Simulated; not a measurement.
Geometry relaxation, with input and output: Cs2SnSb2 (part 1 of 2)

Cs2SnSb2 (I4/mmm, 5 atoms in the cell), computed with DFT, PBEsol, plane waves, PAW, no spin polarisation.

The structure was built on a prototype by a generator; it need not be a known phase. Figures and captions count atoms from 1; the log counts them from 0 in places.

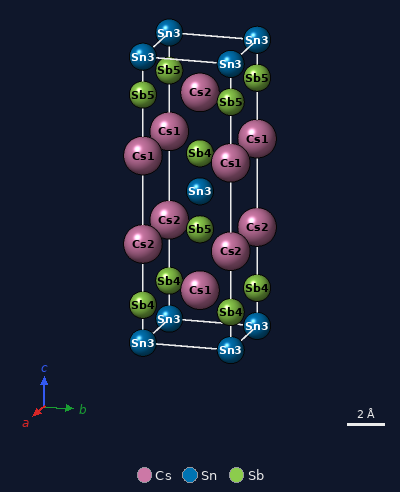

**Figure 1.** The starting structure (spheres-only view of the cell 2 times as large as that of the calculation, set on its symmetry axes, seen slightly off an axis; atoms are numbered from 1 in the order of the input). An atom can appear more than once, as a periodic image.

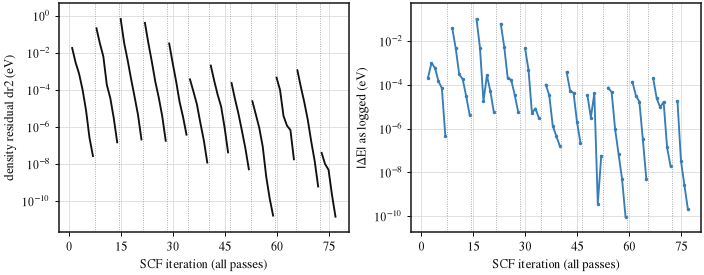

**Figure 2.** Convergence of the self-consistent field: density residual dr2 and size of the energy change against the SCF iteration. The dotted lines part the SCF passes of the relaxation: geometry steps, rejected trials and re-solves on a re-selected basis. The 12 passes take 5 to 7 iterations each, 77 in all.

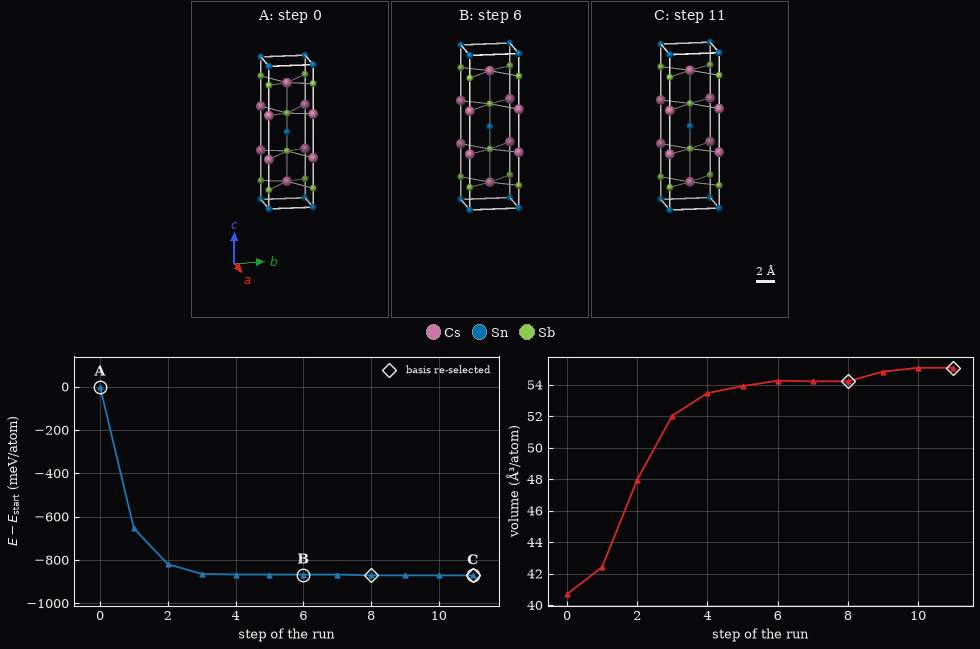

**Figure 3.** Frames of the relaxation (ball-and-stick view of the cell 2 times as large as that of the calculation, set on its symmetry axes, seen slightly off an axis) above the curves, on which the letters mark them (the first geometry is step 0 here and step 1 in the log).

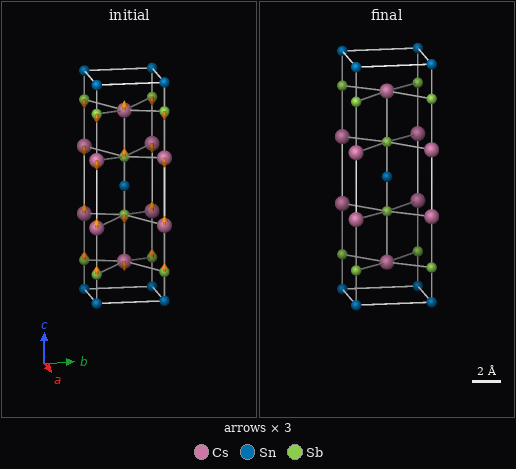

**Figure 4.** Before (left) and after (right) the relaxation, at one scale (ball-and-stick view of the cell 2 times as large as that of the calculation, set on its symmetry axes, seen slightly off an axis). The orange arrows give the displacements (without the part carried along by the change of the cell), magnified 3 times. The largest moves relative to the cell, 0.25 Å, are those of Cs1 and Cs2. By element the largest moves are Cs 0.25 Å, Sb 0.23 Å. Sn stays in place. The drawn cell changes as follows: a = b 5.004 → 5.577 Å (+11.5 %), c 16.248 → 17.704 Å (+9.0 %); the volume changes by +35.4 %. Among the contacts that change: Sn3–Sb4 2.156 → 2.577 Å, Cs1–Sb4 3.556 → 3.945 Å, Cs1–Sb5 3.459 → 3.789 Å. Among the angles that change: Sb4–Cs1–Sb4 168.6° → 177.3°, Cs1–Sb4–Cs1 168.6° → 177.3°, Sb4–Cs1–Sb5 95.7° → 88.7°. The space group stays I4/mmm (No. 139). Over 9 geometry steps the energy falls by 871 meV per atom. Largest force component: 11 eV/Å at the start, 0.0027 eV/Å at the end. The pressure goes from 17.13 to 0.00 GPa. The basis was re-selected once at an unchanged geometry, which shifts the energy a little without any move. The energy change given includes the shifts at the re-selections in mid-walk, which come without any move. A last SCF at the same geometry on a re-selected plane-wave basis shifts the energy by −0.1 meV per atom. (Atoms are counted from 1 in the order of the input.)

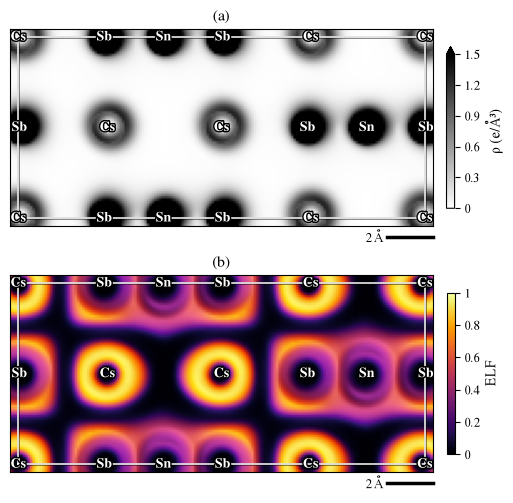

**Figure 5.** (a) valence pseudo-density; (b) electron localisation function on the (110) plane of the conventional cell. The section cuts through Cs, Sn and Sb sites. Sn–Sb (2.58 Å): the density is about 0.49 e/Å³ at the midpoint; the ELF is about 0.50 at the midpoint. Cs–Sb (3.79 Å): ρ at the midpoint is about 0.06 e/Å³; the ELF peaks at about 0.55 in the valence shell of Sb, 1.3 Å from its nucleus, and drops to about 0.05 between the two atoms (ionic bonding with no shared pair). Cs–Sb (3.94 Å): ρ is about 0.06 e/Å³ halfway; the ELF peaks at about 0.70 in the valence shell of Sb, 1.4 Å from its nucleus, and drops to about 0.10 between the two atoms (a largely ionic contact). Away from the nuclei the density in this plane falls to 0.005 e/Å³ at its lowest. The strong features right at Cs lie inside the PAW spheres (semicore, d or f shells) and say nothing about bonding. The fields are those of the smooth PAW valence density.

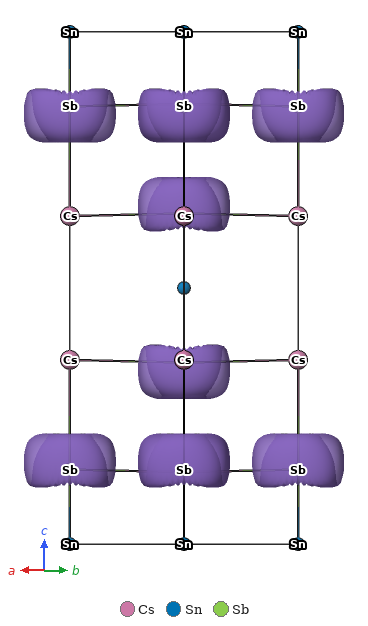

**Figure 6.** Isosurface of the electron localisation function at 0.65 (purple), seen along [110]. Core shells and regions of very low density are left out. Sticks mark near contacts. The outline is the cell set on symmetry axes. Along the contacts the grid gives the following. Sn–Sb (2.58 Å): the ELF is about 0.50 at the midpoint. Cs–Sb (3.79 Å): the ELF peaks at about 0.55 in the valence shell of Sb, 1.3 Å from its nucleus, and drops to about 0.05 between the two atoms, which marks a largely ionic contact.

The input that produced these results follows, with the program's output.

Input file
```yaml
crystal:
  lattice:
    - [-2.5021299, 2.5021299, 8.12414276]
    - [2.5021299, -2.5021299, 8.12414276]
    - [2.5021299, 2.5021299, -8.12414276]
  atoms:
    - { symbol: Cs, position: [0.6544074, 0.6544074, 0.0] }
    - { symbol: Cs, position: [0.3455926, 0.3455926, 0.0] }
    - { symbol: Sn, position: [0.0, 0.0, 0.0] }
    - { symbol: Sb, position: [0.1327108, 0.1327108, 0.0] }
    - { symbol: Sb, position: [0.8672892, 0.8672892, 0.0] }
kpoints:
  mp_grid: { grid: [6, 6, 6] }
hamiltonian:
  xc: pbesol
scf:
  occupations: { method: fermi_dirac, width: 0.03 }
relax:
  f_tol: 0.01
  cell: {}
  max_steps: 120
output:
  write_density: true
  write_potential: true
  elf: true
  volumetric_format: npy
```

Launched with:
```bash
dft run input.yaml --threads 2 --pin off --max-ram 2211MiB --backend cpu --events-out ev --progress --plain --runs-dir out
```

What the program printed
```
basis.fft_grid_basis auto: the FFT boxes are laid along the combinations [[1, -1, 0], [0, 1, 0], [1, 0, 1]] of the cell's own vectors, 7.077, 8.861 and 5.004 Å long. The dense box has 48×60×36 points. Along the cell's own vectors, as sized, it would have 60×60×60, 2.08 times as many. Of the 16 symmetry operations that the crystal satisfies within crystal.symmetry.tolerance (time reversal apart; of a slab, those that keep its plane) the dense box along the cell's own vectors carries 16, and the one as laid loses 14 of those. basis.fft_grid_basis: typed keeps the cell's own vectors: state it where this run's energies or levels are differenced outside the engine with another run's, or held beside a run that keeps those vectors. Those combinations have planes normal to reciprocal vector 3, as the cell's own vectors have. Each planar average written beside output.write_density, output.write_potential has a row for each plane of the box: 36. The volumetric files lie along those combinations, not along the cell's own vectors: a cube or XSF file states them, and fields.json those of NumPy files.
Engine: dft, aarch64-unknown-linux-gnu
Pseudopotentials: kind: paw
Pseudopotential: Cs, paw, valence charge 9, recommended cutoff 420 eV (normal), Cs.paw
Pseudopotential: Sn, paw, valence charge 14, recommended cutoff 420 eV (normal), Sn.paw
Pseudopotential: Sb, paw, valence charge 15, recommended cutoff 420 eV (normal), Sb.paw
Functional definition: PBEsol
  exchange = pbesol_x
  correlation = pbesol_c
Crystal: 5 atoms, lattice volume = 203.450 Å³
Basis set: ecut = 420 eV, 3975 PW (Γ), FFT grids on a1−a2, a2, a1+a3, exchange–correlation on 96×120×72 points (8 copies of the dense FFT grid, shifted against one another)
Bands: 38, of which v1, the nominal top of the filled ones, is band 31 counted from 1 (30 counted from 0)
Symmetry: 16 space group operations
Space group: I4/mmm (ITA 139), of the structure as read, at distance tolerance 5.9e-5 Å
k-points: 30 of 216
Non-local potential: Cs, projectors of the file, l = 0: 3, l = 1: 2, l = 2: 2, l = 3: 2
Non-local potential: Sn, projectors of the file, l = 0: 2, l = 1: 2, l = 2: 2, l = 3: 2
Non-local potential: Sb, projectors of the file, l = 0: 2, l = 1: 2, l = 2: 2, l = 3: 2
PAW form: soft (Blöchl's): semilocal exchange-correlation on the pseudo side does not see the compensation charge
PAW frozen core: Cs, regenerated for the run's functional, and the local potential with it (the file was generated under x = pbe(κ = 0.804, μ = 0.2195149727645171), c = pbe(β = 0.06672455060314922))
PAW frozen core: Sn, regenerated for the run's functional, and the local potential with it (the file was generated under x = pbe(κ = 0.804, μ = 0.2195149727645171), c = pbe(β = 0.06672455060314922))
PAW frozen core: Sb, regenerated for the run's functional, and the local potential with it (the file was generated under x = pbe(κ = 0.804, μ = 0.2195149727645171), c = pbe(β = 0.06672455060314922))
PAW one-centre angular grid: Cs, 194 points (default); XC on 64 Gauss nodes
PAW one-centre angular grid: Sn, 590 points (default); XC on 64 Gauss nodes
PAW one-centre angular grid: Sb, 590 points (default); XC on 64 Gauss nodes
Initial density: superposition of atomic densities (neutral atoms: chi_scale 0, normalization atom), corrected by the library's trained network
Initial wavefunctions: pseudopotential atomic-orbital guess
Functional: x = pbesol(κ = 0.804, μ = 0.12345679012345678), c = pbesol(β = 0.046)
SCF iter   1: F=—  HF=-29933.627982 eV  |F-HF|=—  |Δ(HF+E_count)|=         —  Δρ=2.58e-3  dr2=1.82e-2  ethr=1.77e-3  ⟨swp⟩=12.0  Hψ=6447  notcnv=0  defer=5
preconditioner: auto → Resta (q_TF=auto, 2.238 Å⁻¹)  ε∞=3.2  [insulator: Δε(μ)=0.817 eV  Ē_g=9.259 eV  σ=0.030 eV  W_gap=1.00  n_scr=32 (ndim 8)  ℏωp=13.8 eV  f_vac=0.070  D(μ)=0.00/eV (n_scr^D=0)  ε∞_Penn≈3.2]
SCF iter   2: F=—  HF=-29933.627765 eV  |F-HF|=—  |Δ(HF+E_count)|=   2.17e-4  Δρ=1.11e-3  dr2=2.96e-3  ethr=2.93e-5  ⟨swp⟩=3.0  Hψ=2579  notcnv=0  defer=49
SCF iter   3: F=—  HF=-29933.628786 eV  |F-HF|=—  |Δ(HF+E_count)|=   1.02e-3  Δρ=3.93e-4  dr2=7.41e-4  ethr=4.78e-6  ⟨swp⟩=3.0  Hψ=2117  notcnv=0  defer=49
SCF iter   4: F=—  HF=-29933.629389 eV  |F-HF|=—  |Δ(HF+E_count)|=   6.03e-4  Δρ=1.42e-4  dr2=1.03e-4  ethr=1.20e-6  ⟨swp⟩=2.0  Hψ=1537  notcnv=0  defer=49
SCF iter   5: F=—  HF=-29933.629539 eV  |F-HF|=—  |Δ(HF+E_count)|=   1.50e-4  Δρ=4.52e-5  dr2=8.00e-6  ethr=1.66e-7  ⟨swp⟩=2.0  Hψ=1524  notcnv=0  defer=49
SCF iter   6: F=—  HF=-29933.629609 eV  |F-HF|=—  |Δ(HF+E_count)|=   7.07e-5  Δρ=1.03e-5  dr2=2.61e-7  ethr=1.29e-8  ⟨swp⟩=2.0  Hψ=1723  notcnv=0  defer=49
SCF iter   7: F=-29933.629610 eV  HF=-29933.629610 eV  |F-HF|=1.59e-8  |Δ(HF+E_count)|=   4.43e-7  Δρ=3.74e-6  dr2=2.68e-8  ethr=1.61e-10  ⟨swp⟩=10.6  Hψ=8139  notcnv=0
SCF 1 converged in 7 iterations: F = -29933.629610 eV  dr2 = 2.68e-8
  greatest PAW one-centre occupation: 0.998 electrons in one spin orbital (limit 2), on the Sb atom at site 4 (counted from 0), in its partial waves of l = 2
relax step   1: F+E_penalty+E_count = -29933.62960969 eV  Δ(F+E_penalty+E_count) = +0.000e0 eV  max|allowed force component| = 1.092e1 eV/Å  Δτ_max = 0.0000 Å  P = +17.134 GPa  Ω = 203.450 Å³  (7 SCF iters, dr2 threshold 1.00e-7 eV, accepted)
Crystal: 5 atoms, lattice volume = 212.081 Å³
Basis set: ecut = 420 eV, 4143 PW (Γ), FFT grids on a1−a2, a2, a1+a3, exchange–correlation on 96×120×72 points (8 copies of the dense FFT grid, shifted against one another)
Initial density: handed on by an earlier stage of this run
Initial wavefunctions: those handed on with the density
iter 1 solved again at ethr=3.35e-4 eV; its pass at ethr=3.10e-3 eV (dr2=2.08e-1 eV) is discarded
SCF iter   1: F=—  HF=-29936.943986 eV  |F-HF|=—  |Δ(HF+E_count)|=         —  Δρ=8.58e-3  dr2=2.13e-1  ethr=3.35e-4  ⟨swp⟩=2.0  Hψ=7028  notcnv=0
preconditioner: auto → Resta (q_TF=auto, 2.223 Å⁻¹)  ε∞=3.3  [insulator: Δε(μ)=0.418 eV  Ē_g=8.817 eV  σ=0.030 eV  W_gap=1.00  n_scr=32 (ndim 8)  ℏωp=13.5 eV  f_vac=0.088  D(μ)=0.01/eV (n_scr^D=0)  ε∞_Penn≈3.3]
SCF iter   2: F=—  HF=-29936.905370 eV  |F-HF|=—  |Δ(HF+E_count)|=   3.86e-2  Δρ=4.39e-3  dr2=3.26e-2  ethr=3.35e-4  ⟨swp⟩=3.4  Hψ=1805  notcnv=0
SCF iter   3: F=—  HF=-29936.900695 eV  |F-HF|=—  |Δ(HF+E_count)|=   4.67e-3  Δρ=1.86e-3  dr2=6.35e-3  ethr=5.26e-5  ⟨swp⟩=3.0  Hψ=1622  notcnv=0
SCF iter   4: F=—  HF=-29936.900388 eV  |F-HF|=—  |Δ(HF+E_count)|=   3.07e-4  Δρ=2.44e-4  dr2=1.89e-4  ethr=1.02e-5  ⟨swp⟩=2.5  Hψ=1991  notcnv=0
SCF iter   5: F=—  HF=-29936.900571 eV  |F-HF|=—  |Δ(HF+E_count)|=   1.83e-4  Δρ=9.36e-5  dr2=3.66e-5  ethr=3.05e-7  ⟨swp⟩=2.0  Hψ=1866  notcnv=0
SCF iter   6: F=—  HF=-29936.900602 eV  |F-HF|=—  |Δ(HF+E_count)|=   3.14e-5  Δρ=2.90e-5  dr2=3.04e-6  ethr=5.91e-8  ⟨swp⟩=2.0  Hψ=1773  notcnv=0
SCF iter   7: F=-29936.900607 eV  HF=-29936.900607 eV  |F-HF|=1.91e-7  |Δ(HF+E_count)|=   4.41e-6  Δρ=6.38e-6  dr2=1.48e-7  ethr=8.06e-10  ⟨swp⟩=10.4  Hψ=8543  notcnv=0
SCF 2 converged in 7 iterations: F = -29936.900607 eV  dr2 = 1.48e-7
[... from here on the iterations of each SCF are left out, up to the last one ...]
  Residual-converged pass: ⟨swp⟩=1.0  Hψ=1260  notcnv=0  max |occ|·‖R‖ = 7.0e-9 eV (tolerance 1.0e-8 eV)  dr2=1.48e-7  dr2_onsite=2.46e-8  max |Δocc| = 2.3e-13
relax step   2: F+E_penalty+E_count = -29936.90060683 eV  Δ(F+E_penalty+E_count) = -3.271e0 eV  max|allowed force component| = 1.799e0 eV/Å  Δτ_max = 0.1951 Å  P = +7.034 GPa  Ω = 212.081 Å³  energy of the carried Pulay correction = -1.668e-3 eV  (7 SCF iters, dr2 threshold 5.00e-7 eV, accepted)
Crystal: 5 atoms, lattice volume = 239.854 Å³
Basis set: ecut = 420 eV, 4725 PW (Γ), FFT grids on a1−a2, a2, a1+a3, exchange–correlation on 96×120×72 points (8 copies of the dense FFT grid, shifted against one another)
preconditioner: auto → Resta (q_TF=auto, 2.178 Å⁻¹)  ε∞=3.1  [insulator: Δε(μ)=0.507 eV  Ē_g=8.660 eV  σ=0.030 eV  W_gap=1.00  n_scr=32 (ndim 8)  ℏωp=12.7 eV  f_vac=0.108  D(μ)=0.00/eV (n_scr^D=0)  ε∞_Penn≈3.1]
SCF 3 converged in 7 iterations: F = -29937.725775 eV  dr2 = 2.11e-7
  Residual-converged pass: ⟨swp⟩=1.0  Hψ=1261  notcnv=0  max |occ|·‖R‖ = 7.1e-9 eV (tolerance 1.0e-8 eV)  dr2=2.11e-7  dr2_onsite=5.67e-9  max |Δocc| = 1.5e-13
relax step   3: F+E_penalty+E_count = -29937.72577548 eV  Δ(F+E_penalty+E_count) = -8.252e-1 eV  max|allowed force component| = 7.866e-1 eV/Å  Δτ_max = 0.1080 Å  P = +2.663 GPa  Ω = 239.854 Å³  energy of the carried Pulay correction = -6.597e-3 eV  (7 SCF iters, dr2 threshold 5.00e-7 eV, accepted)
Crystal: 5 atoms, lattice volume = 260.199 Å³
Basis set: ecut = 420 eV, 5109 PW (Γ), FFT grids on a1−a2, a2, a1+a3, exchange–correlation on 96×120×72 points (8 copies of the dense FFT grid, shifted against one another)
preconditioner: auto → Resta (q_TF=auto, 2.148 Å⁻¹)  ε∞=3.0  [insulator: Δε(μ)=0.437 eV  Ē_g=8.575 eV  σ=0.030 eV  W_gap=1.00  n_scr=40 (ndim 8)  ℏωp=12.2 eV  f_vac=0.116  D(μ)=0.00/eV (n_scr^D=0)  ε∞_Penn≈3.0]
SCF 4 converged in 7 iterations: F = -29937.950750 eV  dr2 = 1.80e-7
relax step   4: F+E_penalty+E_count = -29937.95075035 eV  Δ(F+E_penalty+E_count) = -2.250e-1 eV  max|allowed force component| = 1.104e-1 eV/Å  Δτ_max = 0.1126 Å  P = +0.588 GPa  Ω = 260.199 Å³  energy of the carried Pulay correction = -9.837e-3 eV  (7 SCF iters, dr2 threshold 5.00e-7 eV, accepted)
Crystal: 5 atoms, lattice volume = 267.338 Å³
Basis set: ecut = 420 eV, 5229 PW (Γ), FFT grids on a1−a2, a2, a1+a3, exchange–correlation on 96×120×72 points (8 copies of the dense FFT grid, shifted against one another)
preconditioner: auto → Resta (q_TF=auto, 2.139 Å⁻¹)  ε∞=3.0  [insulator: Δε(μ)=0.458 eV  Ē_g=8.569 eV  σ=0.030 eV  W_gap=1.00  n_scr=40 (ndim 8)  ℏωp=12.0 eV  f_vac=0.114  D(μ)=0.00/eV (n_scr^D=0)  ε∞_Penn≈3.0]
SCF 5 converged in 6 iterations: F = -29937.965677 eV  dr2 = 3.83e-7
relax step   5: F+E_penalty+E_count = -29937.96567742 eV  Δ(F+E_penalty+E_count) = -1.493e-2 eV  max|allowed force component| = 3.743e-2 eV/Å  Δτ_max = 0.0322 Å  P = +0.089 GPa  Ω = 267.338 Å³  energy of the carried Pulay correction = -1.091e-2 eV  (6 SCF iters, dr2 threshold 5.00e-7 eV, accepted)
Crystal: 5 atoms, lattice volume = 269.568 Å³
Basis set: ecut = 420 eV, 5253 PW (Γ), FFT grids on a1−a2, a2, a1+a3, exchange–correlation on 96×120×72 points (8 copies of the dense FFT grid, shifted against one another)
preconditioner: auto → Resta (q_TF=auto, 2.136 Å⁻¹)  ε∞=2.9  [insulator: Δε(μ)=0.492 eV  Ē_g=8.574 eV  σ=0.030 eV  W_gap=1.00  n_scr=40 (ndim 8)  ℏωp=12.0 eV  f_vac=0.115  D(μ)=0.00/eV (n_scr^D=0)  ε∞_Penn≈2.9]
SCF 6 converged in 6 iterations: F = -29937.966671 eV  dr2 = 1.20e-8
relax step   6: F+E_penalty+E_count = -29937.96667090 eV  Δ(F+E_penalty+E_count) = -9.935e-4 eV  max|allowed force component| = 3.842e-2 eV/Å  Δτ_max = 0.0087 Å  P = +0.007 GPa  Ω = 269.568 Å³  energy of the carried Pulay correction = -1.124e-2 eV  (6 SCF iters, dr2 threshold 8.76e-8 eV, accepted)
Crystal: 5 atoms, lattice volume = 271.278 Å³
Basis set: ecut = 420 eV, 5317 PW (Γ), FFT grids on a1−a2, a2, a1+a3, exchange–correlation on 96×120×72 points (8 copies of the dense FFT grid, shifted against one another)
preconditioner: auto → Resta (q_TF=auto, 2.133 Å⁻¹)  ε∞=2.9  [insulator: Δε(μ)=0.530 eV  Ē_g=8.574 eV  σ=0.030 eV  W_gap=1.00  n_scr=40 (ndim 8)  ℏωp=11.9 eV  f_vac=0.119  D(μ)=0.00/eV (n_scr^D=0)  ε∞_Penn≈2.9]
SCF 7 converged in 6 iterations: F = -29937.966997 eV  dr2 = 4.26e-8
relax step   7: F+E_penalty+E_count = -29937.96699738 eV  Δ(F+E_penalty+E_count) = -3.265e-4 eV  max|allowed force component| = 1.338e-2 eV/Å  Δτ_max = 0.0130 Å  P = -0.018 GPa  Ω = 271.278 Å³  energy of the carried Pulay correction = -1.149e-2 eV  (6 SCF iters, dr2 threshold 9.23e-8 eV, accepted)
Crystal: 5 atoms, lattice volume = 271.092 Å³
Basis set: ecut = 420 eV, 5285 PW (Γ), FFT grids on a1−a2, a2, a1+a3, exchange–correlation on 96×120×72 points (8 copies of the dense FFT grid, shifted against one another)
preconditioner: auto → Resta (q_TF=auto, 2.134 Å⁻¹)  ε∞=2.9  [insulator: Δε(μ)=0.533 eV  Ē_g=8.574 eV  σ=0.030 eV  W_gap=1.00  n_scr=40 (ndim 8)  ℏωp=11.9 eV  f_vac=0.118  D(μ)=0.00/eV (n_scr^D=0)  ε∞_Penn≈2.9]
SCF 8 converged in 6 iterations: F = -29937.967059 eV  dr2 = 5.19e-9
```

The PBEsol relaxation behind this (5 atoms in its input) took 1.8 min (wall time) on 2 threads of Arm Neoverse V1, with a peak memory of 0.72 GiB. The host was shared, so the time is rough. The program was a development build.
